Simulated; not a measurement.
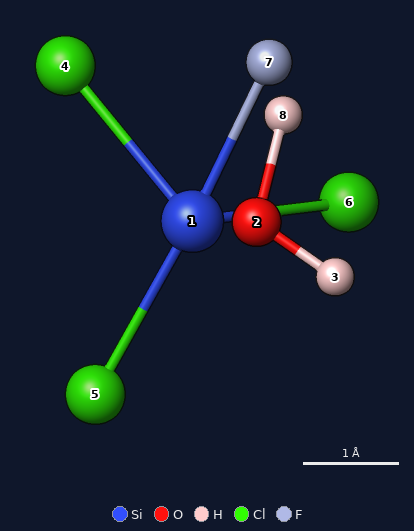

Figure 1. The input geometry (ball-and-stick view, seen at a tilt; atoms are numbered from 1 in the order of the input). Bond lengths as drawn: Cl–Si 2.13 Å, F–Si 1.89 Å and H–O 1.01 to 1.27 Å.

## SiH2Cl3OF: geometry relaxation (part 1 of 2)

SiH2Cl3OF, computed with RKS B3LYP-D4/def2-SVP.

The input holds or restrains some coordinates. It belongs to a series of runs on one base structure; here: pulled along the bonds that form and break, towards end B. Figures and captions count atoms from 1; the log counts them from 0 in places.

**Input**
```yaml
crystal:
  periodic: [false, false, false]
  atoms:
    - { symbol: Si, position_ang: [0.0, 0.0, 0.0] }
    - { symbol: O, position_ang: [0.0, 0.0, 2.03] }
    - { symbol: H, position_ang: [-0.9095, -0.2814, 2.3671] }
    - { symbol: Cl, position_ang: [2.0086, 0.0, -0.7093] }
    - { symbol: Cl, position_ang: [-1.0032, 1.7381, -0.7093] }
    - { symbol: Cl, position_ang: [-1.0032, -1.7381, -0.7093] }
    - { symbol: F, position_ang: [0.9864, -1.498, 0.596] }
    - { symbol: H, position_ang: [0.6626, -1.0062, 1.6424] }
basis:
  gaussian: { orbitals: def2-SVP }
hamiltonian:
  xc: b3lyp
  dispersion: d4
relax:
  f_tol: 0.15
  max_steps: 25
  restrain:
    - { distance: [0, 6], at: 1.59, k: 30.0 }
    - { distance: [7, 1], at: 1.01, k: 30.0 }
    - { distance: [0, 1], at: 2.88, k: 30.0 }
    - { distance: [7, 6], at: 2.12, k: 30.0 }
```

Machine: 4 threads of Arm Neoverse V1, 24 GiB of memory available, shared host.

Launch command:
```bash
dft run input.yaml --threads 4 --pin off --max-ram 5120MiB --backend cpu --events-out ev --progress --plain --runs-dir out
```

**Log**
```
The last accepted step is kept in [file] (removed where the run ends without a failure and the disk answers)
Engine: dft, aarch64-unknown-linux-gnu
Functional definition: B3LYP
  parameter a0 = 0.2
  parameter ax = 0.72
  parameter ac = 0.81
  exchange = (1 - a0 - ax)*slater_x + ax*b88_x + a0*exact_x
  correlation = (1 - ac)*vwn_rpa_c + ac*lyp_c
1083 factors; integrals over basis functions are off by at most 2.8e-4 eV
mean field evaluation 1: about -50222.5738 eV, gradient 5.3e1 eV
mean field evaluation 2: about -50212.0769 eV, gradient 9.1e1 eV
mean field evaluation 4: about -50227.7526 eV, gradient 4.8e0 eV
mean field evaluation 8: about -50227.7913 eV, gradient 5.0e-2 eV
mean field -50227.79132170 eV, -1845.8372854529 hartree, gradient 3.8e-5 eV, S^2 0.000000; 0 other end points of the search recorded, 0 dependent functions left out
the calculation of the forces begins
reference -50227.79155455 eV, -1845.8372940099 hartree; 42, 42 occupied and 68, 68 virtual orbitals, 1083 factors
relax step   1: F+E_penalty+E_count = -50228.25419101 eV  Δ(F+E_penalty+E_count) = +0.000e0 eV  max|allowed force component| = 4.612e0 eV/Å  E_restraint = 25.84446858 eV  max|allowed force component, restraints' pulls added| = 2.626e1 eV/Å  Δτ_max = 0.0000 Å  (25 SCF iters, accepted)
  distance Si 0 - F 6 = 1.8900 Å
  distance H 7 - O 1 = 1.2656 Å
  distance Si 0 - O 1 = 2.0300 Å
  distance H 7 - F 6 = 1.2007 Å
these checks for a lower state are left out or cut short: starts, cluster_reference, orbital_swaps, neighbouring_geometries, increment
1083 factors; integrals over basis functions are off by at most 3.1e-4 eV
mean field evaluation 16: about -50226.7299 eV, gradient 1.9e1 eV
mean field -50227.87053295 eV, -1845.8401964124 hartree, gradient 2.4e-5 eV, S^2 0.000000; 0 other end points of the search recorded, 0 dependent functions left out
[... from here on the field's lines of each further geometry are left out, up to the last ...]
relax step   2: F+E_penalty+E_count = -50228.33459182 eV  Δ(F+E_penalty+E_count) = -8.040e-2 eV  max|allowed force component| = 3.492e0 eV/Å  E_restraint = 11.40936094 eV  max|allowed force component, restraints' pulls added| = 1.879e1 eV/Å  Δτ_max = 0.1947 Å  (32 SCF iters, accepted)
relax step   3: F+E_penalty+E_count = -50228.58760910 eV  Δ(F+E_penalty+E_count) = -2.530e-1 eV  max|allowed force component| = 3.192e0 eV/Å  E_restraint = 3.30470809 eV  max|allowed force component, restraints' pulls added| = 9.145e0 eV/Å  Δτ_max = 0.1948 Å  (32 SCF iters, accepted)
relax step   4: F+E_penalty+E_count = -50229.55643406 eV  Δ(F+E_penalty+E_count) = -9.688e-1 eV  max|allowed force component| = 2.302e0 eV/Å  E_restraint = 0.26854833 eV  max|allowed force component, restraints' pulls added| = 2.055e0 eV/Å  Δτ_max = 0.1949 Å  (31 SCF iters, accepted)
relax step   5: F+E_penalty+E_count = -50230.36978929 eV  Δ(F+E_penalty+E_count) = -8.134e-1 eV  max|allowed force component| = 1.646e0 eV/Å  E_restraint = 0.03405728 eV  max|allowed force component, restraints' pulls added| = 1.737e0 eV/Å  Δτ_max = 0.1947 Å  (30 SCF iters, accepted)
relax step   6: F+E_penalty+E_count = -50230.76452321 eV  Δ(F+E_penalty+E_count) = -3.947e-1 eV  max|allowed force component| = 1.576e0 eV/Å  E_restraint = 0.01693664 eV  max|allowed force component, restraints' pulls added| = 1.449e0 eV/Å  Δτ_max = 0.1950 Å  (27 SCF iters, accepted)
relax step   7: F+E_penalty+E_count = -50231.07522012 eV  Δ(F+E_penalty+E_count) = -3.107e-1 eV  max|allowed force component| = 9.410e-1 eV/Å  E_restraint = 0.01612201 eV  max|allowed force component, restraints' pulls added| = 4.989e-1 eV/Å  Δτ_max = 0.1955 Å  (27 SCF iters, accepted)
relax step   8: F+E_penalty+E_count = -50231.25471246 eV  Δ(F+E_penalty+E_count) = -1.795e-1 eV  max|allowed force component| = 9.148e-1 eV/Å  E_restraint = 0.01722035 eV  max|allowed force component, restraints' pulls added| = 4.211e-1 eV/Å  Δτ_max = 0.1963 Å  (26 SCF iters, accepted)
relax step   9: F+E_penalty+E_count = -50231.31763924 eV  Δ(F+E_penalty+E_count) = -6.293e-2 eV  max|allowed force component| = 8.431e-1 eV/Å  E_restraint = 0.02024062 eV  max|allowed force component, restraints' pulls added| = 2.435e-1 eV/Å  Δτ_max = 0.1999 Å  (27 SCF iters, accepted)
relax step  10: F+E_penalty+E_count = -50231.41349880 eV  Δ(F+E_penalty+E_count) = -9.586e-2 eV  max|allowed force component| = 7.480e-1 eV/Å  E_restraint = 0.04976026 eV  max|allowed force component, restraints' pulls added| = 9.776e-1 eV/Å  Δτ_max = 0.1955 Å  (27 SCF iters, accepted)
relax step  11: F+E_penalty+E_count = -50231.52216925 eV  Δ(F+E_penalty+E_count) = -1.087e-1 eV  max|allowed force component| = 7.883e-1 eV/Å  E_restraint = 0.02662051 eV  max|allowed force component, restraints' pulls added| = 6.895e-1 eV/Å  Δτ_max = 0.2000 Å  (27 SCF iters, accepted)
relax step  12: F+E_penalty+E_count = -50231.55930846 eV  Δ(F+E_penalty+E_count) = -3.714e-2 eV  max|allowed force component| = 1.666e0 eV/Å  E_restraint = 0.00682079 eV  max|allowed force component, restraints' pulls added| = 1.559e0 eV/Å  Δτ_max = 0.1952 Å  (27 SCF iters, accepted)
relax step  13: F+E_penalty+E_count = -50231.63700037 eV  Δ(F+E_penalty+E_count) = -7.769e-2 eV  max|allowed force component| = 9.442e-1 eV/Å  E_restraint = 0.01182865 eV  max|allowed force component, restraints' pulls added| = 4.151e-1 eV/Å  Δτ_max = 0.1998 Å  (26 SCF iters, accepted)
relax step  14: F+E_penalty+E_count = -50231.64278487 eV  Δ(F+E_penalty+E_count) = -5.785e-3 eV  max|allowed force component| = 8.950e-1 eV/Å  E_restraint = 0.01226670 eV  max|allowed force component, restraints' pulls added| = 2.875e-1 eV/Å  Δτ_max = 0.0391 Å  (23 SCF iters, accepted)
relax step  15: F+E_penalty+E_count = -50231.65483335 eV  Δ(F+E_penalty+E_count) = -1.205e-2 eV  max|allowed force component| = 7.669e-1 eV/Å  E_restraint = 0.01370902 eV  max|allowed force component, restraints' pulls added| = 5.563e-2 eV/Å  Δτ_max = 0.1411 Å  (28 SCF iters, accepted)
relax step  16: F+E_penalty+E_count = -50231.63159264 eV  Δ(F+E_penalty+E_count) = +2.324e-2 eV  max|allowed force component| = 1.306e0 eV/Å  E_restraint = 0.00994208 eV  max|allowed force component, restraints' pulls added| = 1.120e0 eV/Å  Δτ_max = 0.2000 Å  (26 SCF iters, rejected (line search))
relax step  17: F+E_penalty+E_count = -50231.65771818 eV  Δ(F+E_penalty+E_count) = -2.885e-3 eV  max|allowed force component| = 6.861e-1 eV/Å  E_restraint = 0.01461178 eV  max|allowed force component, restraints' pulls added| = 3.341e-1 eV/Å  Δτ_max = 0.0979 Å  (24 SCF iters, accepted)
the calculation of the forces begins
reference -50231.17632723 eV, -1845.9616821117 hartree; 42, 42 occupied and 68, 68 virtual orbitals, 1089 factors
relax step  18: F+E_penalty+E_count = -50231.65926629 eV  Δ(F+E_penalty+E_count) = -1.548e-3 eV  max|allowed force component| = 7.561e-1 eV/Å  E_restraint = 0.01417308 eV  max|allowed force component, restraints' pulls added| = 5.145e-2 eV/Å  Δτ_max = 0.0367 Å  (24 SCF iters, accepted)
```

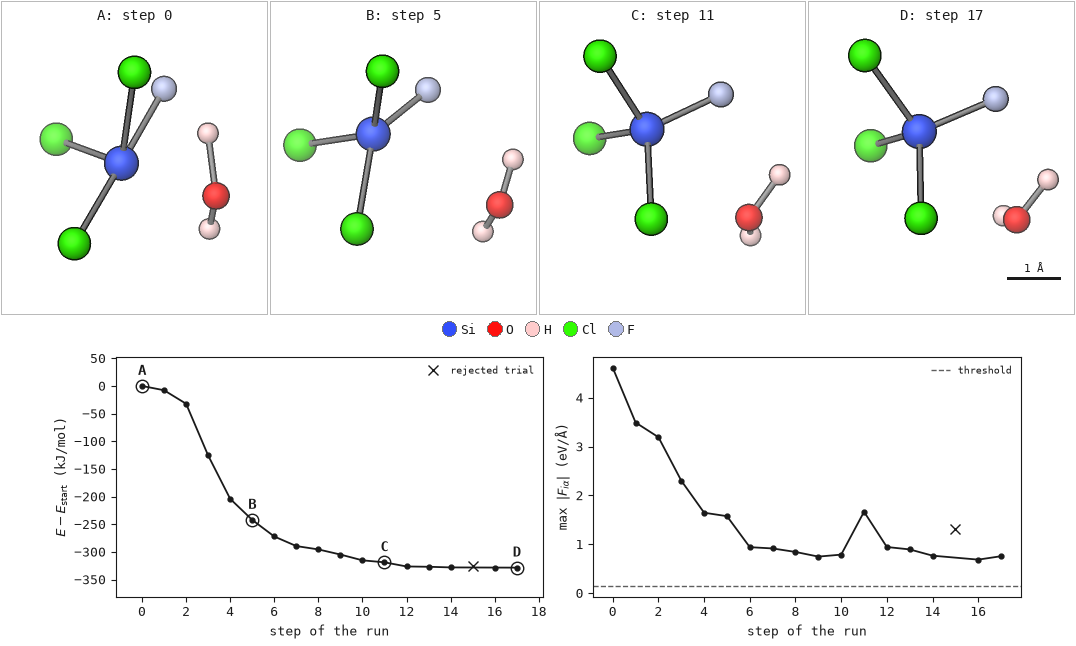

Figure 2. Frames of the restrained relaxation (ball-and-stick view, seen at a tilt) above the curves, on which the letters mark them (the first geometry is step 0 here and step 1 in the log).

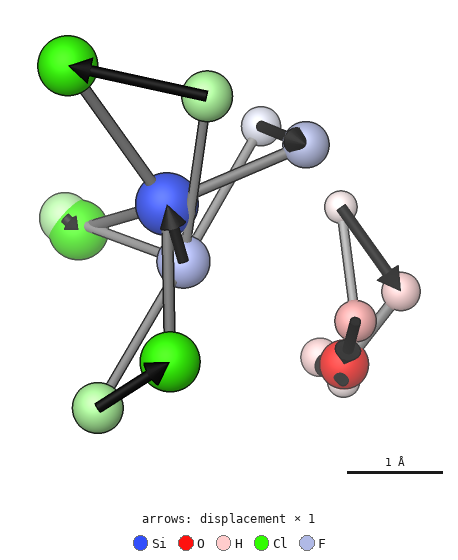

Figure 3. Start (faint) and end (solid) with the displacements as black arrows, at true length (ball-and-stick view, seen at a tilt). The two geometries are laid on each other by the best rigid fit. The largest move after the best rigid fit is that of Cl4, 1.50 Å. By element the largest moves are Cl 1.50 Å, H 1.09 Å, F 1.04 Å, O 0.73 Å, Si 0.66 Å. Among the contacts that change: Si1–F7 1.890 → 1.606 Å, O2–H8 1.266 → 0.984 Å, Si1–Cl5 2.128 → 2.032 Å, Si1–Cl4 2.130 → 2.052 Å. New bonds form: O2–H8 (1.27 → 0.98 Å). Among the angles that change: Cl5–Si1–F7 176.6° → 112.2°, Cl6–Si1–F7 72.8° → 110.5°, Cl4–Si1–F7 67.2° → 104.5°. Over 17 geometry steps the energy falls by 328.5 kJ/mol. Largest force component: 4.6 eV/Å at the start, 0.76 eV/Å at the end. The line search rejected the trial step at point 15 (counted from 0) and went back. (Atoms are counted from 1 in the order of the input.)

```
  distance Si 0 - F 6 = 1.6058 Å
  distance H 7 - O 1 = 0.9841 Å
  distance Si 0 - O 1 = 2.8834 Å
  distance H 7 - F 6 = 2.1233 Å
1089 factors; integrals over basis functions are off by at most 4.8e-4 eV
mean field -50231.17608373 eV, -1845.9616731630 hartree, gradient 4.3e-5 eV, S^2 0.000000; 1 other end points of the search recorded, 0 dependent functions left out
the calculation of the forces begins
reference -50231.17632723 eV, -1845.9616821117 hartree; 42, 42 occupied and 68, 68 virtual orbitals, 1089 factors
Total energy: -50231.65950980 eV, -1845.9794387433 hartree
Atom 0 at     0.472393    -0.199206    -0.400253 Å, force    -0.229956     0.141145    -0.383160 eV/Å
Atom 1 at    -0.637753    -0.225470     2.260775 Å, force     0.661737    -0.257051     0.275518 eV/Å
Atom 2 at    -1.209497    -1.005378     2.283130 Å, force    -0.001282    -0.015589     0.002032 eV/Å
Atom 3 at     1.569780    -0.336306    -2.129045 Å, force     0.003014    -0.002957    -0.005643 eV/Å
Atom 4 at    -0.037980     1.750054    -0.137269 Å, force    -0.001521    -0.004039    -0.000712 eV/Å
Atom 5 at    -1.128684    -1.459947    -0.605025 Å, force     0.004231     0.004737    -0.004460 eV/Å
Atom 6 at     1.462103    -0.727670     0.748600 Å, force     0.319913    -0.147154     0.222423 eV/Å
Atom 7 at     0.251338    -0.581677     2.486686 Å, force    -0.756137     0.280908    -0.105998 eV/Å
Dipole moment:    -0.065640    -0.283497     0.192519 e Å
```

**Trajectory as extended XYZ (Å, eV, eV/Å), 18 frames, from step=1 to step=18**
```
8
Properties=species:S:1:pos:R:3:forces:R:3 step=1 energy=-50228.25419
Si    0.0000    0.0000    0.0000    1.1940  -1.4997  -0.2230
O     0.0000    0.0000    2.0300   -1.1078  -0.9215  -2.1654
H    -0.9095   -0.2814    2.3671    1.4622   0.4669  -0.5232
Cl    2.0086    0.0000   -0.7093    0.1309   3.2176  -1.7396
Cl   -1.0032    1.7381   -0.7093    0.6043  -1.1309   0.8476
Cl   -1.0032   -1.7381   -0.7093   -1.6616   1.3350  -0.6833
F     0.9864   -1.4980    0.5960   -0.4162  -1.5555   4.6123
H     0.6626   -1.0062    1.6424   -0.2059   0.0880  -0.1254
```

Time and hardware: the B3LYP-D4/def2-SVP relaxation behind this (8 atoms in its input) took 42 s of wall time on 4 threads of Arm Neoverse V1. The machine was shared with other jobs. The program was a development build.
